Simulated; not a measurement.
**Single-point calculation of CaPt2N2**

The run: single-point calculation of CaPt2N2 (I4/mcm, 10 atoms in the cell). Method and program: DFT with LDA, PAW plane waves, no spin polarisation.

The structure is a generated one, with these elements put on the sites of a known structure type; it need not be a known phase. Figures and captions count atoms from 1; the log counts them from 0 in places.

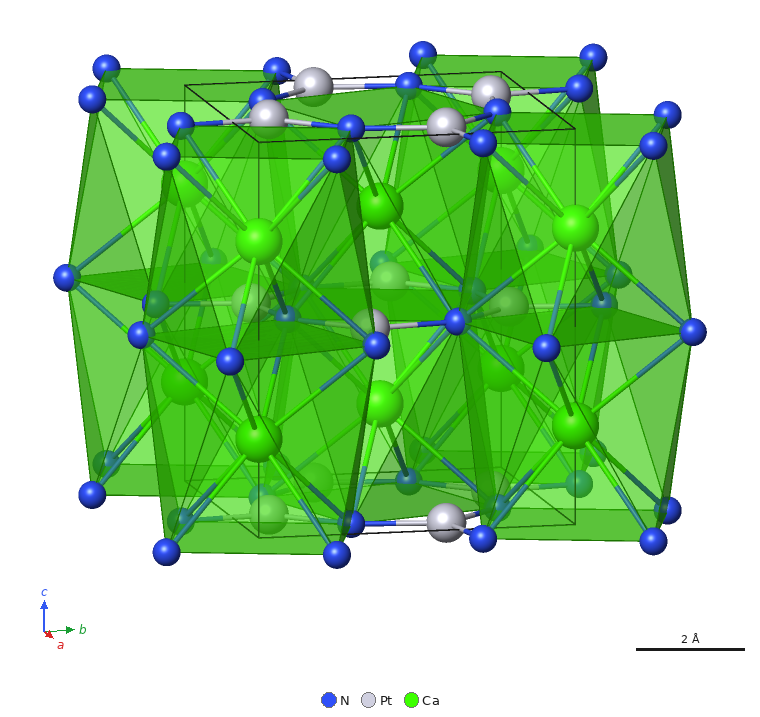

Fig. 1: The input geometry (polyhedral view of the cell 2 times as large as that of the calculation, set on its symmetry axes, seen slightly off an axis; polyhedra are completed across the faces of the cell).

**Input file**
```yaml
crystal:
  lattice:
    - [-3.024777, 3.024777, 3.741717]
    - [3.024777, -3.024777, 3.741717]
    - [3.024777, 3.024777, -3.741717]
  atoms:
    - { symbol: "N", position: [0.3312, 0.8312, 0.1624] }
    - { symbol: "N", position: [0.8312, 0.6688, 0.5] }
    - { symbol: "N", position: [0.6688, 0.1688, 0.8376] }
    - { symbol: "N", position: [0.1688, 0.3312, 0.5] }
    - { symbol: Pt, position: [0.8794, 0.3794, 0.2588] }
    - { symbol: Pt, position: [0.3794, 0.1206, 0.5] }
    - { symbol: Pt, position: [0.1206, 0.6206, 0.7412] }
    - { symbol: Pt, position: [0.6206, 0.8794, 0.5] }
    - { symbol: Ca, position: [0.25, 0.25, 0.0] }
    - { symbol: Ca, position: [0.75, 0.75, 0.0] }
  symmetry: { tolerance: 0.0003 }
kpoints:
  mp_grid: { grid: [8, 8, 8], shift: [0, 0, 0] }
  band_path:
    path:
      - [0.0, 0.0, 0.0]
      - [0.0, 0.0, 0.5]
      - [0.25, 0.25, 0.25]
      - [0.0, 0.5, 0.0]
      - [0.0, 0.0, 0.0]
      - [0.5, 0.5, -0.5]
      - [0.41337472, 0.58662528, -0.41337472]
      - [-0.41337472, 0.41337472, 0.41337472]
      - [0.0, 0.0, 0.0]
      - [0.0, 0.0, 0.5]
      - [-0.32674944, 0.32674944, 0.5]
    npoints: 6
magnetization:
  spin_polarized: false
scf:
  occupations: { method: fermi_dirac }
  lower_state_search: "off"
  max_iter: 200
hamiltonian:
  pseudopotentials: { kind: paw }
  xc: lda
basis:
  ecutwfc: 420
  fft_grid_basis: typed
output:
  forces: true
  stress: true
  eigenvalues: true
  bader: true
  populations: true
  elf: true
  write_potential: true
  volumetric_format: npy
  dos:
    e_range: [-12, 8]
    de: 0.05
    projected: { site_lists: { Ca: [Ca], "N": ["N"], Pt: [Pt] } }
  write_density: true
checkpoint:
  read: saved_state
```

Run on 1 thread of an x86-64 CPU, shared host.

Command:
```bash
dft run input.yaml --threads 1 --pin off --max-ram 2560MiB --backend cpu --events-out ev --progress --plain --runs-dir out
```

**What the program printed**
```
Engine: dft, x86_64-unknown-linux-gnu
Pseudopotentials: kind: paw
Pseudopotential: N, paw, valence charge 5, recommended cutoff 420 eV (normal), N.paw
Pseudopotential: Pt, paw, valence charge 18, recommended cutoff 420 eV (normal), Pt.paw
Pseudopotential: Ca, paw, valence charge 10, recommended cutoff 420 eV (normal), Ca.paw
Functional definition: SPW92
  exchange = slater_x
  correlation = pw_c
Crystal: 10 atoms, lattice volume = 136.936 Å³
Basis set: ecut = 420 eV, 2685 PW (Γ)
Bands: 68, of which v1, the nominal top of the filled ones, is band 56 counted from 1 (55 counted from 0)
Symmetry: 16 space group operations
Space group: I4/mcm (ITA 140), of the structure as read, at distance tolerance 1.5e-3 Å
k-points: 59 of 512
Non-local potential: N, projectors of the file, l = 0: 2, l = 1: 2, l = 2: 1
Non-local potential: Pt, projectors of the file, l = 0: 3, l = 1: 2, l = 2: 2, l = 3: 1
Non-local potential: Ca, projectors of the file, l = 0: 3, l = 1: 2, l = 2: 2
PAW form: soft (Blöchl's): semilocal exchange-correlation on the pseudo side does not see the compensation charge
PAW frozen core: N, regenerated for the run's functional, and the local potential with it (the file was generated under x = pbe(κ = 0.804, μ = 0.2195149727645171), c = pbe(β = 0.06672455060314922))
PAW frozen core: Pt, regenerated for the run's functional, and the local potential with it (the file was generated under x = pbe(κ = 0.804, μ = 0.2195149727645171), c = pbe(β = 0.06672455060314922))
PAW frozen core: Ca, regenerated for the run's functional, and the local potential with it (the file was generated under x = pbe(κ = 0.804, μ = 0.2195149727645171), c = pbe(β = 0.06672455060314922))
PAW one-centre angular grid: N, 110 points (default); XC on 64 Gauss nodes
PAW one-centre angular grid: Pt, 590 points (default); XC on 64 Gauss nodes
PAW one-centre angular grid: Ca, 110 points (default); XC on 64 Gauss nodes
Initial density: read from a saved state, or passed on in memory by an earlier SCF of this step, an earlier step, the calling program or the single point that the run made first
Initial wavefunctions: pseudopotential atomic-orbital guess
Functional: x = slater, c = lda
iter 1 solved again at ethr=6.50e-7 eV; its pass at ethr=3.10e-3 eV (dr2=7.28e-4 eV) is discarded
SCF iter   1: F=—  HF=-54006.285445 eV  |F-HF|=—  |Δ(HF+E_count)|=         —  Δρ=2.02e-3  dr2=2.19e-3  ethr=6.50e-7  ⟨swp⟩=3.0  Hψ=26972  notcnv=0
eigensolver tolerance schedule calibrated: the retry pair's looser diagonalisation under-reported the residual by θ = 0.67 (0.18/decade); ethr = c·dr2/N_el runs at the constant in force after the calibration composes with the one it found (an armed cap, an earlier calibration), c = 3.0e-2
preconditioner: auto → Kerker (q_TF=auto, 2.638 Å⁻¹)  [metal: Δε(μ)=0.018 eV  Ē_g=12.483 eV  σ=0.100 eV  W_gap=0.05  n_scr=42 (ndim 8)  ℏωp=27.7 eV  f_vac=0.000  D(μ)=6.69/eV (n_scr^D=62)]
SCF iter   2: F=—  HF=-54006.285700 eV  |F-HF|=—  |Δ(HF+E_count)|=   2.56e-4  Δρ=1.00e-3  dr2=5.22e-4  ethr=5.94e-7  ⟨swp⟩=2.1  Hψ=5475  notcnv=0
SCF iter   3: F=—  HF=-54006.285827 eV  |F-HF|=—  |Δ(HF+E_count)|=   1.26e-4  Δρ=1.58e-4  dr2=4.65e-5  ethr=1.42e-7  ⟨swp⟩=2.0  Hψ=5600  notcnv=0
SCF iter   4: F=—  HF=-54006.285816 eV  |F-HF|=—  |Δ(HF+E_count)|=   1.10e-5  Δρ=5.03e-5  dr2=3.31e-6  ethr=1.26e-8  ⟨swp⟩=2.0  Hψ=6292  notcnv=0
SCF iter   5: F=—  HF=-54006.285815 eV  |F-HF|=—  |Δ(HF+E_count)|=   3.71e-7  Δρ=8.33e-6  dr2=1.36e-7  ethr=8.98e-10  ⟨swp⟩=2.0  Hψ=6307  notcnv=0
SCF iter   6: F=-54006.285815 eV  HF=-54006.285815 eV  |F-HF|=9.28e-9  |Δ(HF+E_count)|=   2.23e-8  Δρ=2.78e-6  dr2=1.90e-8  ethr=2.72e-11  ⟨swp⟩=9.4  Hψ=24613  notcnv=0
SCF 1 converged in 6 iterations: F = -54006.285815 eV  dr2 = 1.90e-8
  greatest PAW one-centre occupation: 1.000 electrons in one spin orbital (limit 2), on the Pt atom at site 7 (counted from 0), in its partial waves of l = 0
```

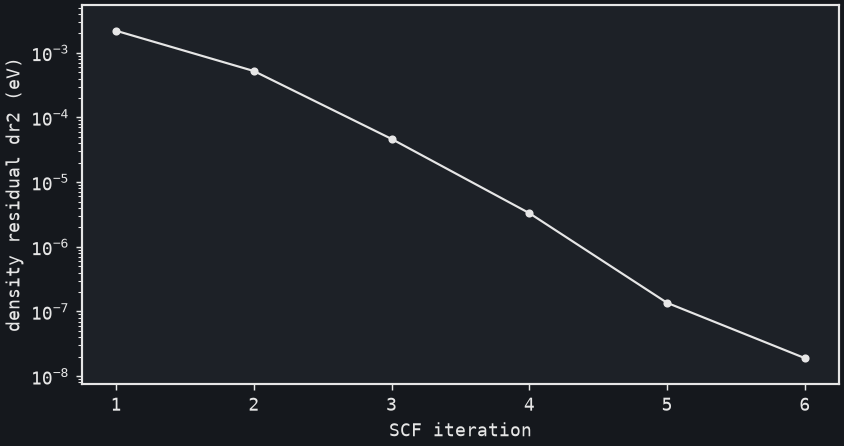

Fig. 2: Convergence of the self-consistent field: density residual dr2 against the SCF iteration. The residual falls at every step.

```
NSCF: frozen V_eff on 61 k-points
SCF converged after 6 iterations
Free energy (F): -54006.285815 eV
Harris-Foulkes:  -54006.285815 eV  (|F-HF|=9.28e-9)
Internal energy: -54006.069645 eV  (E = F + TS)
E sigma→0 (E₀):  -54006.177730 eV
Entropy (-TS):   -0.216171 eV (-21.617 meV/atom)
Fermi energy:    16.699624 eV
--- Per-component energies (eV) ---
  E_band       = -1210.598632
  E_kinetic    = 3719.808951
  E_local      = -11930.068066  (includes V_loc(G=0)·N_el)
  E_nonlocal   = 1162.215303
  E_hartree    = 4566.189068
  E_xc         = -1572.004523
  E_vxc        = -1883.610998  (∫ρ·V_xc dr)
  E_paw        = -38829.140588  (= ΣΔE_a)
  E_vpaw       = -1411.319203  (= ΣTr[D̂ρ^β])
  E_aug_tail   = 0.001256  (compensation charges beyond the density's cutoff)
  E_ewald      = -11125.813032
  E_core_change = 2.741986  (= ΣΔE_core)
  E_smearing   = -0.216171  (= −TS)
  E_closure    = 0.000000  (closes the sum)
  Σ components = -54006.285815   (vs F -54006.285815, Δ=0.00e0)
--- Forces (eV/Å), atoms counted from 1 ---
  atom   1  N     -3.90336650    -3.90336650     0.00000000
  atom   2  N      3.90336650    -3.90336650     0.00000000
  atom   3  N      3.90336650     3.90336650     0.00000000
  atom   4  N     -3.90336650     3.90336650     0.00000000
  atom   5  Pt   -13.27210873   -13.27210873     0.00000000
  atom   6  Pt    13.27210873   -13.27210873     0.00000000
  atom   7  Pt    13.27210873    13.27210873     0.00000000
  atom   8  Pt   -13.27210873    13.27210873    -0.00000000
  atom   9  Ca    -0.00000000     0.00000000     0.00000000
  atom  10  Ca    -0.00000000     0.00000000     0.00000000
  max |Σ_I F_I| component: 1.77e-15 eV/Å
--- Stress (GPa, compression-positive) ---
      122.795277       0.000000       0.000000
        0.000000     122.795277       0.000000
       -0.000000      -0.000000       0.014803
  P = ⅓ Tr σ = 81.8685 GPa (818.685 kbar)
--- Band table (eV; the first three rows and the last of 59) ---
  k-point 0: bands = ["-84.5794", "-84.5782", "-84.3174", "-84.3174", "-40.5367", "-40.5230", "-39.0858", "-39.0858", "-38.7414", "-38.7175", "-38.3407", "-38.3407", "-38.2403", "-38.2372", "-37.9682", "-37.9682", "-24.5606", "-24.5462", "-6.0607", "-5.9078", "-5.8564", "-5.8564", "-5.8405", "-5.8405", "-2.8940", "-1.6980", "-1.6980", "-0.9273", "3.2863", "5.4433", "5.4433", "6.5140", "7.0105", "7.1872", "7.1872", "7.9243", "7.9243", "8.3337", "8.6913", "9.5127", "10.1348", "11.2044", "11.4523", "11.4597", "12.0283", "12.1482", "12.1733", "12.5123", "12.5123", "12.8330", "12.9733", "12.9733", "14.6538", "14.6538", "14.9041", "16.4146", "16.7360", "16.8968", "16.8968", "17.5203", "19.2152", "19.3316", "19.8536", "19.8536", "19.8976", "19.8976", "20.3556", "20.6437"]
  k-point 1: bands = ["-84.5793", "-84.5783", "-84.3174", "-84.3174", "-40.5357", "-40.5241", "-39.0859", "-39.0856", "-38.7396", "-38.7192", "-38.3410", "-38.3408", "-38.2398", "-38.2377", "-37.9682", "-37.9681", "-24.5602", "-24.5463", "-6.0645", "-5.9079", "-5.8563", "-5.8554", "-5.8508", "-5.8392", "-2.7992", "-1.7510", "-1.6913", "-0.9937", "3.2829", "5.3536", "5.4874", "6.5691", "6.8999", "6.9001", "7.7524", "7.7938", "7.8904", "8.5818", "8.8652", "9.4859", "10.2717", "10.9293", "11.1651", "11.2841", "11.9172", "12.0810", "12.1748", "12.4685", "12.5041", "12.7569", "12.8995", "12.9795", "14.6743", "15.0858", "15.4352", "16.4358", "16.6390", "16.7236", "16.8947", "17.8717", "19.1843", "19.4479", "19.7354", "19.7642", "19.8939", "19.9625", "20.2940", "20.5634"]
  k-point 2: bands = ["-84.5791", "-84.5785", "-84.3174", "-84.3174", "-40.5333", "-40.5265", "-39.0859", "-39.0854", "-38.7353", "-38.7234", "-38.3413", "-38.3408", "-38.2390", "-38.2387", "-37.9682", "-37.9680", "-24.5593", "-24.5467", "-6.0735", "-5.9079", "-5.8900", "-5.8564", "-5.8373", "-5.8360", "-2.5510", "-1.8698", "-1.6763", "-1.1985", "3.4817", "5.2555", "5.5139", "6.6785", "6.7386", "6.7479", "7.5046", "7.8123", "8.2047", "8.8068", "8.8679", "9.6586", "10.1045", "10.3237", "11.1003", "11.4775", "11.9355", "12.1664", "12.2625", "12.4004", "12.4727", "12.6696", "13.0209", "13.0279", "14.7032", "14.9254", "16.2833", "16.3310", "16.6123", "16.8843", "17.1480", "18.3109", "19.1300", "19.2704", "19.5351", "19.6573", "19.8831", "20.0224", "20.3083", "20.4526"]
  k-point 58: bands = ["-84.5794", "-84.5782", "-84.3174", "-84.3174", "-40.5368", "-40.5227", "-39.0858", "-39.0858", "-38.7419", "-38.7172", "-38.3409", "-38.3409", "-38.2440", "-38.2344", "-37.9678", "-37.9678", "-24.5555", "-24.5484", "-6.1657", "-5.9054", "-5.9026", "-5.9026", "-5.8198", "-5.8198", "-2.6399", "-1.6673", "-1.6673", "-0.9345", "3.2844", "5.3905", "5.3905", "6.5692", "7.0664", "7.1974", "7.1974", "8.0749", "8.0749", "8.2999", "8.3218", "9.3788", "9.7668", "10.5580", "11.0070", "11.7550", "11.8164", "11.9742", "12.4913", "12.4913", "12.5861", "12.7552", "12.7552", "13.0202", "14.5054", "14.5054", "15.5279", "17.0629", "17.0629", "17.3813", "18.2425", "18.4739", "18.4750", "19.2001", "19.8507", "19.8507", "20.0085", "20.4441", "20.4441", "20.4632"]
--- Löwdin populations: 10 sites ---
  site symbol       q [e]
     0      N      5.9553
     1      N      5.9553
     2      N      5.9553
     3      N      5.9553
     4     Pt     17.3444
     5     Pt     17.3444
     6     Pt     17.3444
     7     Pt     17.3444
     8     Ca      8.4149
     9     Ca      8.4149
  spilling = 0.017600 (of n_electrons = 112.000000)
--- Bader charges: 10 sites ---
  site symbol  charge [e]  shift [e]
     0      N     -0.9944     0.0081
     1      N     -0.9946     0.0081
     2      N     -0.9945     0.0081
     3      N     -0.9945     0.0081
     4     Pt      0.3332     0.0081
     5     Pt      0.3332     0.0081
     6     Pt      0.3332     0.0081
     7     Pt      0.3332     0.0081
     8     Ca      1.3226     0.0001
     9     Ca      1.3226     0.0001
  estimated error of the sums over rays = 6.3e-4 e
```

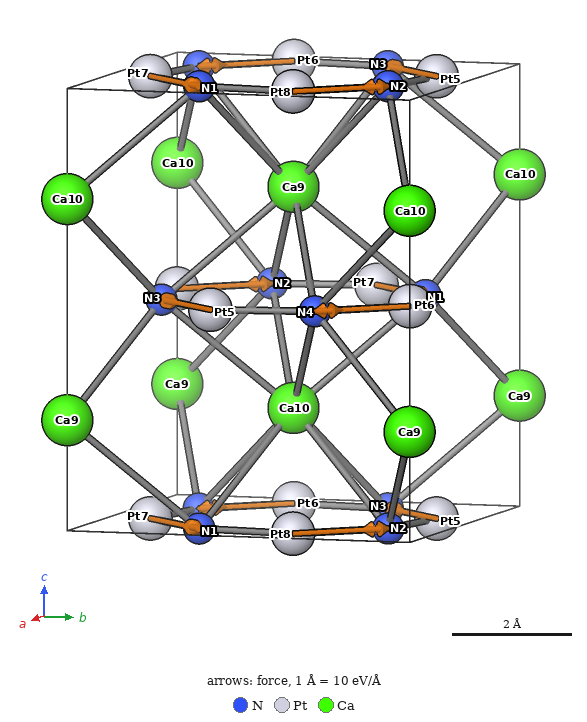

Fig. 3: Forces on the atoms as orange arrows (ball-and-stick view of the cell 2 times as large as that of the calculation, set on its symmetry axes, seen slightly off an axis; atoms are numbered from 1 in the order of the input). The largest act on all 4 Pt atoms (18.77 eV/Å). The geometry is not a stationary point of this energy.

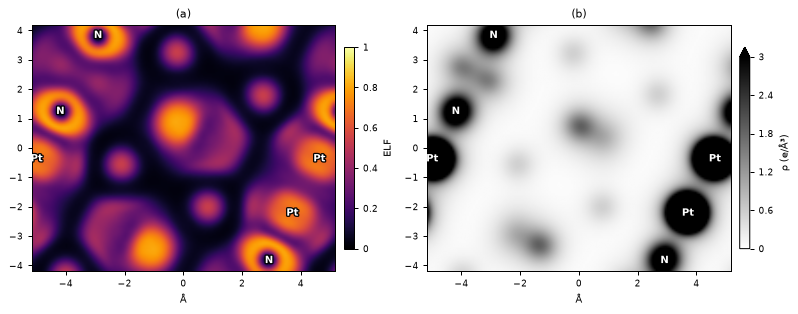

Fig. 4: (a) electron localisation function; (b) valence electron density on the (111) plane of the conventional cell. Atoms in the plane: N and Pt. Pt–N (1.80 Å): ρ at the midpoint is about 1.6 e/Å³; the ELF peaks at about 0.80 in the valence shell of N, 0.5 Å from its nucleus, and drops to about 0.30 between the two atoms; no shared pair; the contact is polar. Pt–Pt (2.06 Å): the density is about 1.4 e/Å³ at the midpoint; the ELF is about 0.30 at the midpoint (no localised pair between them). Away from the nuclei the density in this plane falls to 0.05 e/Å³ at its lowest. The strong features right at Pt lie inside the PAW spheres (semicore, d or f shells) and say nothing about bonding. In a PAW calculation such maps are meaningful between the atoms, not at the nuclei.

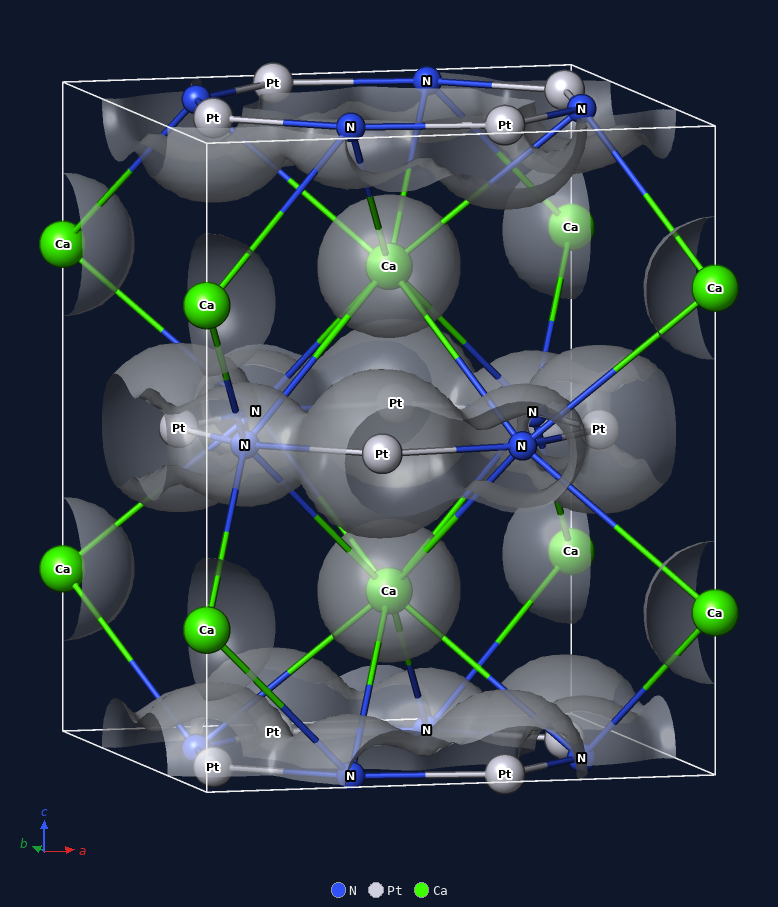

Fig. 5: Isosurface of the valence charge density (pseudo) at 1 e/Å³ (grey), seen slightly off an axis. Sticks mark near contacts. The outline is the cell set on symmetry axes. At this value the density is joined into sheets; it holds about 75 % of the electrons treated as valence (semicore included). It is pinched off along the Ca–N (2.93 Å) contacts. On the grid the lowest density along these lines, outside the cores, is 1.6 e/Å³ (Pt–N, 1.77 Å), 1.4 e/Å³ (Pt–Pt, 2.06 Å) and 0.12 e/Å³ (Ca–N, 2.93 Å).

**Key numbers**

| quantity | value |
| --- | --- |
| outcome | converged |
| space group (tolerance 0.01 Å) | I4/mcm (140) |
| electrons treated | 112 |
| free energy | −54006.2858 eV |
| Fermi energy | 16.700 eV |
| pressure | 81.87 GPa |
| largest force (length of the vector) | 18.770 eV/Å |
| wall time | 2.5 min |
| peak memory | 0.75 GiB |

**Notes**

Spin–orbit coupling is left out, which matters for Pt.
